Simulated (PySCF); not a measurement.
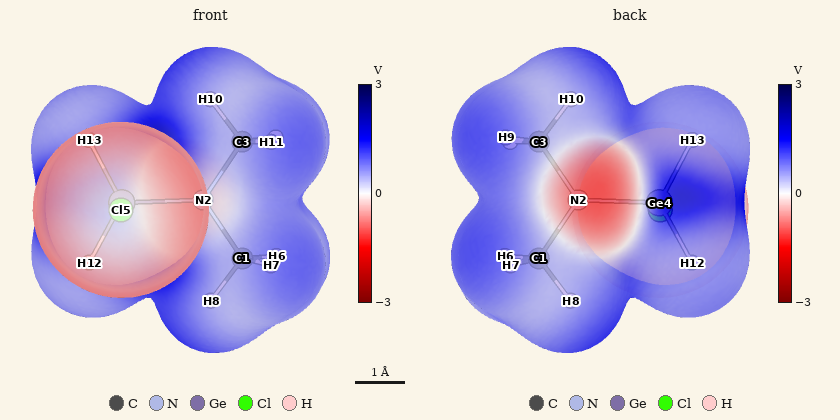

The picture shows: C₂H₈ClGeN (SMILES C[N](C)[GeH2][Cl]). The molecular electrostatic potential painted on the density surface at 0.004 e/bohr³, seen from the front and from behind; red is negative and blue positive.

Geometry: GFN2-xTB.

Theory: PySCF 2.14.0, PBE0/def2-SVPD, SCF density, gas phase.

```xyz
13

C    -0.9234   -1.0352   -0.5471
N    -0.1915   -0.0975    0.2768
C    -0.8161    1.2074    0.3093
Ge    1.6196   -0.2314    0.4006
Cl    2.6552    0.3977   -1.3448
H    -1.9385   -1.1499   -0.1580
H    -0.9915   -0.7105   -1.5931
H    -0.4253   -2.0045   -0.5163
H    -1.8249    1.1215    0.7221
H    -0.2315    1.8690    0.9490
H    -0.8908    1.6604   -0.6872
H     1.9220   -1.6884    0.6305
H     2.0322    0.6618    1.5404
```

Q: Which sites attract a positive test charge, and which a negative one?

A: A positive charge is drawn to the negative regions and a negative charge to the positive ones. The most negative region (about −1.1 V) lies over N2, the most positive (about +2.0 V) over Ge4. N2 is a likely acceptor of a hydrogen bond.

Q: How polar is the molecule by this calculation?

A: Its dipole moment is 1.87 D.

Run time: the TDDFT PBE0/def2-SVPD run behind this (13 atoms in its input) took 31 s of wall time on one thread of Arm Neoverse V1, with a peak memory of 0.8 GiB. The host was shared, so the time is rough.
